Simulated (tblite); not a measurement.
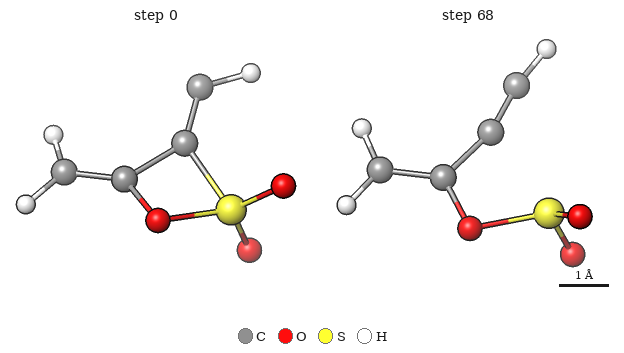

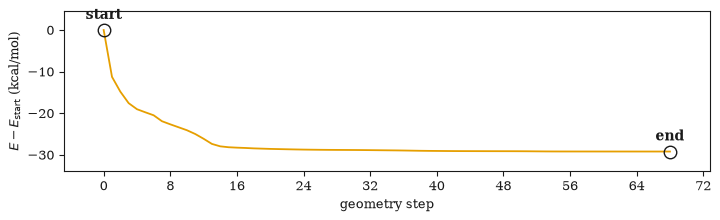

First and last geometry of a relaxation of C₄H₃O₃S (multiplicity 2), with the history of the run. The picture is a ball-and-stick view, seen at a tilt.

The calculation used GFN2-xTB geometry optimisation, gas phase (tblite). 

> Read the history and describe the run.

It converged. The atom that moves furthest after the best rigid fit is an O atom (0.88 Å). Largest moves by element: O 0.88 Å, H 0.75 Å, C 0.35 Å, S 0.19 Å. Some distances before and after: C–S 1.767 → 2.253 Å, C–C 1.305 → 1.214 Å, C–C 1.495 → 1.435 Å, C–O 1.416 → 1.362 Å. Bond angles that change, for instance: C–C–H 121.5° → 169.8°, C–C–C 137.3° → 162.7°, C–C–O 92.0° → 112.5°. The energy falls by 29.2 kcal/mol in 68 geometry steps.

```csv
step,"E − E(0), kcal/mol"
0,0.00
1,-11.25
2,-14.80
3,-17.57
4,-19.02
5,-19.77
6,-20.48
7,-21.91
8,-22.66
9,-23.37
10,-24.08
13,-27.37
16,-28.26
19,-28.50
22,-28.65
25,-28.75
28,-28.81
31,-28.84
34,-28.90
37,-28.98
41,-29.07
44,-29.10
47,-29.11
50,-29.12
53,-29.17
56,-29.18
59,-29.19
62,-29.19
65,-29.19
68,-29.19
```

Cost: the GFN2-xTB geometry optimisation behind this (11 atoms in its input) needed 0.26 s of wall time on one thread of AMD EPYC 9R45, with a peak memory of 0.18 GiB. The host was shared, so the time is rough.
